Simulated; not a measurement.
# RuC4: from a guess to a relaxed structure, part 3 of 3

Aim: relax a trial structure of RuC4 and see where it ends.

DFT PBE, scalar-relativistic, plane waves, PAW.

## Step 4: Spin check on a coarse mesh

Input file input.yaml:

```yaml
crystal:
  lattice:
    - [-2.3415603096, 2.3415603096, 2.3415603096]
    - [2.3415603096, -2.3415603096, 2.3415603096]
    - [2.3415603096, 2.3415603096, -2.3415603096]
  atoms:
    - { symbol: Ru, position: [0.0, 0.0, 0.0], spin: 1.0 }
    - { symbol: C, position: [0.5, 0.5, 0.5] }
    - { symbol: C, position: [0.0, 0.0, 0.5] }
    - { symbol: C, position: [0.0, 0.5, 0.0] }
    - { symbol: C, position: [0.5, 0.0, 0.0] }
basis:
  ecutwfc: 420
kpoints:
  mp_grid: { grid: [6, 6, 6] }
hamiltonian:
  xc: pbe
scf:
  occupations: { method: gaussian, width: 0.1 }
  lower_state_search: "off"
output:
  forces: true
  stress: true
  eigenvalues: true
  populations: true
magnetization:
  spin_polarized: true
```

Launch:

```sh
$ dft run input.yaml --threads 1 --pin off --max-ram 2560MiB --backend cpu --events-out ev --progress --plain --runs-dir out
```

What it wrote (excerpt; [...] marks lines left out):

```text
[...]
SCF converged after 15 iterations
Magnetization: 0.0000 μB (16.0000 up, 16.0000 down)
Absolute magnetization: 0.0000 μB (∫|ρ↑−ρ↓|, with the PAW one-centre terms)
Spin contamination: 0.0000 ħ² per cell (⟨S²⟩ above its minimum at these occupations)
[...]
        0.000000      -0.266524      -0.000000
        0.000000       0.000000      -0.266524
  P = ⅓ Tr σ = -0.2665 GPa (-2.665 kbar)
--- Band table (eV; the first three rows and the last of 32) ---
[... band rows left out ...]
[...]
--- Löwdin populations: 5 sites ---
  site symbol       q [e]    m [muB]
     0     Ru     15.0686     0.0000
     1      C      4.2054     0.0000
     2      C      4.2054     0.0000
     3      C      4.2054     0.0000
     4      C      4.2054     0.0000
  spilling = 0.003426 (of n_electrons = 32.000000)
```

Run time: 9.8 s. Hardware: 1 thread of Intel Xeon at 2.50GHz (Skylake/Cascade Lake), shared host; peak memory 0.34 GiB.

Per atom:

```
atom  Löwdin electrons
 Ru1             15.07
  C2              4.21
  C3              4.21
  C4              4.21
  C5              4.21
```

The same cell is solved with trial moments on Ru. The largest site moment that stays is 0.00 μB and the cell's total 0.00 μB. The workflow keeps spin only above 0.25 μB on a site, so the next run goes without spin.

## Step 5: Final relaxation

The end of the coarse run is made exact in the group found at a tolerance of 0.06 Å and reduced to its primitive cell.

Input file input.yaml:

```yaml
crystal:
  lattice:
    - [-2.3415603096, 2.3415603096, 2.3415603096]
    - [2.3415603096, -2.3415603096, 2.3415603096]
    - [2.3415603096, 2.3415603096, -2.3415603096]
  atoms:
    - { symbol: Ru, position: [0.0, 0.0, 0.0] }
    - { symbol: C, position: [0.5, 0.5, 0.5] }
    - { symbol: C, position: [0.0, 0.0, 0.5] }
    - { symbol: C, position: [0.0, 0.5, 0.0] }
    - { symbol: C, position: [0.5, 0.0, 0.0] }
basis:
  ecutwfc: 420
kpoints:
  mp_grid: { grid: [12, 12, 12] }
hamiltonian:
  xc: pbe
scf:
  occupations: { method: gaussian, width: 0.1 }
output:
  forces: true
  stress: true
  eigenvalues: true
  write_density: true
  write_potential: true
  elf: true
  volumetric_format: npy
relax:
  adjacent_minimum: "off"
  f_tol: 0.01
  max_steps: 80
  cell: { stress_tol: 0.05 }
```

Launch:

```sh
$ dft run input.yaml --threads 1 --pin off --max-ram 2560MiB --backend cpu --events-out ev --progress --plain --runs-dir out
```

What it wrote (excerpt; [...] marks lines left out):

```text
Warning: RAYON_NUM_THREADS=1 ignored (pool sized by the plan → 1); use --threads N
[...]
[... 4 set-up lines as earlier in the session ...]
[...]
Crystal: 5 atoms, lattice volume = 51.354 Å³
[...]
  F+E_penalty+E_count = -6867.55389367 eV   max|allowed force component| = 1.617e-30 eV/Å   (the final SCF, on the basis selected at the relaxed cell)
  cell:  # Å, volume = 51.3542 Å³
    - [-2.3415603096, 2.3415603096, 2.3415603096]
    - [2.3415603096, -2.3415603096, 2.3415603096]
    - [2.3415603096, 2.3415603096, -2.3415603096]
  atoms:
    - { symbol: Ru, position: [0.0, 0.0, 0.0] }
    - { symbol: C, position: [0.5, 0.5, 0.5] }
    - { symbol: C, position: [0.0, 0.0, 0.5] }
    - { symbol: C, position: [0.0, 0.5, 0.0] }
    - { symbol: C, position: [0.5, 0.0, 0.0] }
```

Run time: 21 s. Hardware: 1 thread of Intel Xeon at 2.50GHz (Skylake/Cascade Lake), shared host; peak memory 0.4 GiB.

Relaxation path:

| step | energy from step 1 (eV/cell) | largest force component (eV/Å) | pressure (GPa) | volume (Å³) |
| --- | --- | --- | --- | --- |
| 1 | 0.0000 | 0.0000 | -0.02 | 51.35 |
| 2 | 0.0000 | 0.0000 | -0.02 | 51.35 |

Step 1 is the start. Step 2 repeats the geometry before it on a plane-wave basis chosen anew for that cell, so its energy need not be comparable with the rows above.

Lengths and angles in the start's conventional setting:

|  | before | after | change |
| --- | --- | --- | --- |
| a (Å) | 4.683 | 4.683 | 0.0 % |
| b (Å) | 4.683 | 4.683 | 0.0 % |
| c (Å) | 4.683 | 4.683 | 0.0 % |
| volume (Å³/atom) | 10.27 | 10.27 | 0.0 % |
| shortest distance (Å) | 2.028 | 2.028 | 0.0 % |
| space group (0.01 Å) | Im-3m | Im-3m | same |

Forces and stress were held to the start's 48 operations: a distortion of lower symmetry was not tested.

The maps below are laid out on this run's own conventional cell (a, b, c = 4.683, 4.683, 4.683 Å).

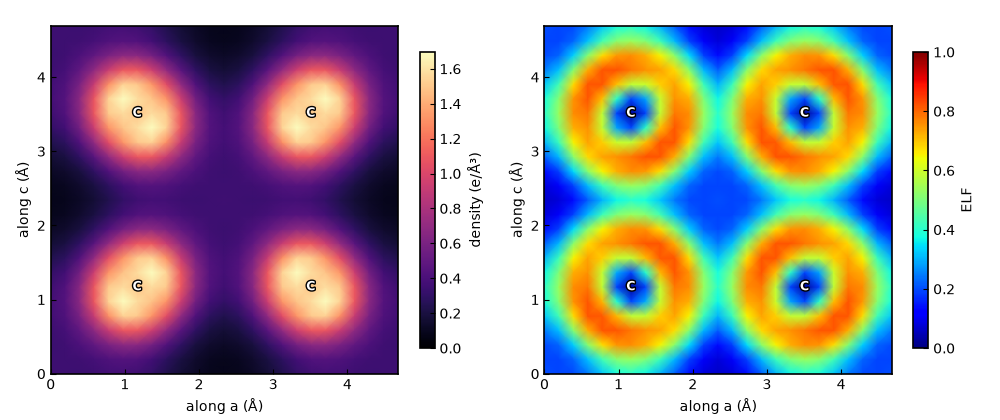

Density (left) and ELF (right) in a lattice plane of the grid's cell (edges 4.68 and 4.68 Å, at 0.250 of the third edge), which holds C. Only atoms in the plane are labelled. Both are smooth fields of the valence electrons: close to the nuclei they are not physical.

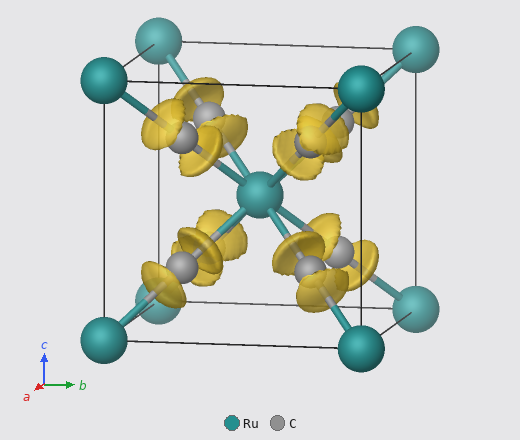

Surface of ELF = 0.80, drawn in one cell.

The highest ELF values outside the cores: 0.86 in the shell around C, 0.6 Å from C.

## Step 6: What came out

The summary covers parts 1 to 3. Changes of volume or cell count from the first structure of part 1.

| quantity | value |
| --- | --- |
| symmetry at the end (tolerance 0.05 Å) | space group Im-3m (No. 229) |
| conventional cell | a = 4.683 Å, b = 4.683 Å, c = 4.683 Å, α = 90.00°, β = 90.00°, γ = 90.00° |
| volume | 10.27 Å³/atom |
| energy over the elements | +2.98 eV/atom |
| gap on the mesh | none (metal) |

**Reading.** The space group Im-3m (No. 229) is kept, and the volume per atom shrinks by 28.8 % from the first guess. With a positive formation energy it can't be a ground state. No finished test with a distortion of lower symmetry is shown, so the end may be a saddle point. Other magnetic orders were not searched.
